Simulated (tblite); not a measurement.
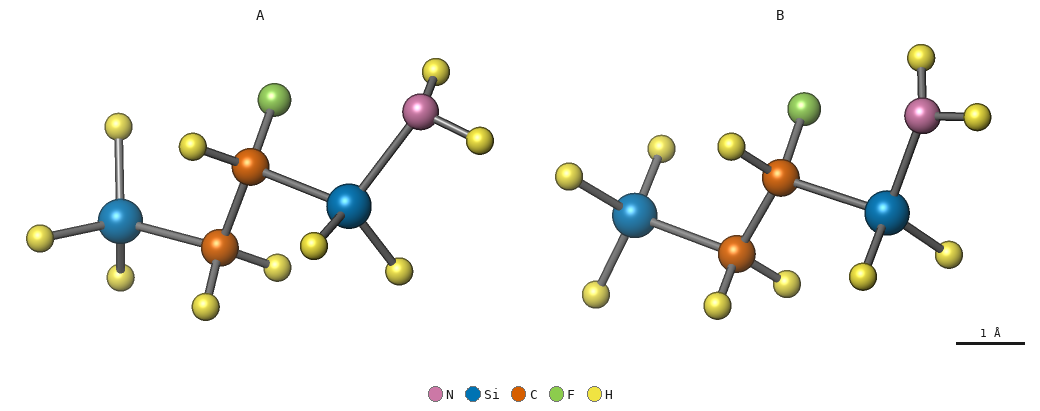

Two geometries of C$_{2}$H$_{10}$FNSi$_{2}$, drawn at one scale. One is the start of a relaxation, the other its converged end. The picture is a ball-and-stick view, seen from a free direction.

Theory: GFN2-xTB geometry optimisation, gas phase in tblite. 

> Which of the two is the end point?

Structure B is the relaxed one. The atom that moves furthest after the best rigid fit is an H atom (0.94 Å). By element the largest moves are H 0.94 Å, N 0.32 Å, Si 0.32 Å, C 0.24 Å, F 0.23 Å. Some distances before and after: N–Si 1.814 → 1.717 Å, C–Si 1.867 → 1.918 Å, H–N 1.045 → 1.007 Å, C–F 1.378 → 1.400 Å. Among the angles between lasting bonds that change: Si–N–H 105.2° → 119.7°, Si–C–C 106.0° → 114.0°, F–C–H 112.2° → 104.4°. Among other motions, groups turn about C–Si by about 30°, C–Si by about 25°. After 114 geometry steps the energy has fallen by 44.2 kJ/mol.

Time and hardware: the GFN2-xTB geometry optimisation behind this (16 atoms in its input) took 1.3 s on one thread of Arm Neoverse N1, with a peak memory of 0.18 GiB. The host was shared, so the time is rough.
